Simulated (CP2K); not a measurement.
# C 1s spectrum of 2-methylfuran

The C K edge of one free molecule of 2-methylfuran (C₅H₆O), computed by linear-response time-dependent DFT in CP2K (PBE with 45 % exact exchange, aug-cc-pVDZ basis) at a relaxed geometry; the core level is corrected by the GW2X method. Each line is drawn as a Gaussian of 0.6 eV full width. Dashed lines mark the ionisation thresholds.

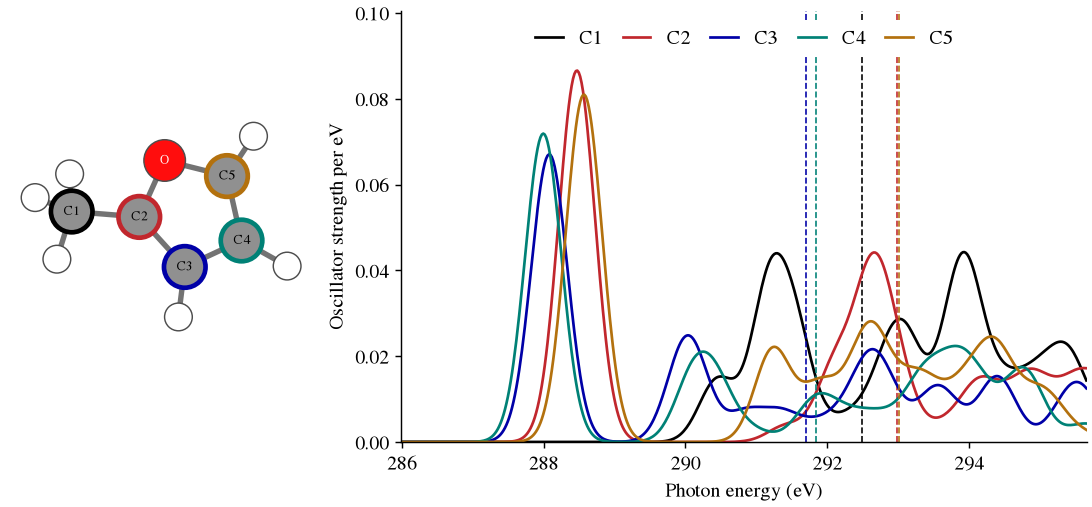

The first maxima lie at 288.0 eV for C4 (bonded to two C and H), 288.1 eV for C3 (bonded to two C and H), 288.5 eV for C2 (bonded to two C and O), 288.6 eV for C5 (bonded to C, O and H) and 290.5 eV, a weak one, for C1 (bonded to C and three H). The levels of C2 and C5 are the deepest, with ionisation energies near 293.0 eV, against 291.7 eV for C3. C 1s lines computed in this way lie anywhere from about right to 2.5 eV too high, depending on the molecule; vibrations are left out. Above the threshold the continuum is cut into single lines by the finite basis, so their positions mean little.

Cost of the run (CP2K, core-level spectrum, PBEh(45%), all-electron, C5H6O, 12 atoms, basis aug-cc-pVDZ): 47 s of wall time on 2 threads of Arm Neoverse V1, shared host.
